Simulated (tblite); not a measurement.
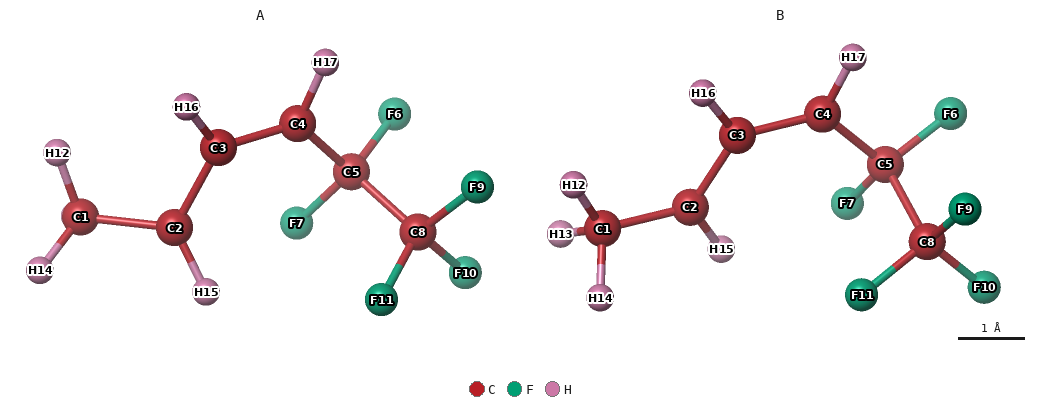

Two geometries of C₆H₆F₅ (charge +1), drawn at one scale. One is the start of a relaxation, the other its converged end. A ball-and-stick model, seen at a tilt.

Level of theory: GFN2-xTB geometry optimisation, gas phase (tblite). 

Question: Which one is relaxed?

Answer: Structure B is the relaxed one. Over 135 geometry steps the energy falls by 0.910 eV. The atom that moves furthest after the best rigid fit is H15 (1.31 Å). By element the largest moves are H 1.31 Å, F 0.73 Å, C 0.52 Å. Some distances before and after: C8–F10 1.403 → 1.309 Å, C5–C8 1.507 → 1.593 Å, C1–C2 1.505 → 1.425 Å, C5–F6 1.401 → 1.336 Å. Bond angles that change, for instance: H13–C1–H14 110.9° → 99.3°, C2–C1–H12 107.1° → 115.1°, C1–C2–C3 116.3° → 123.2°. Among other motions, groups turn about C2–C3 by about 55°.

Cost: the GFN2-xTB geometry optimisation behind this (17 atoms in its input) took 0.9 s of wall time on 2 threads of Intel Xeon Platinum 8488C, with a peak memory of 0.18 GiB. The host was shared with other jobs.
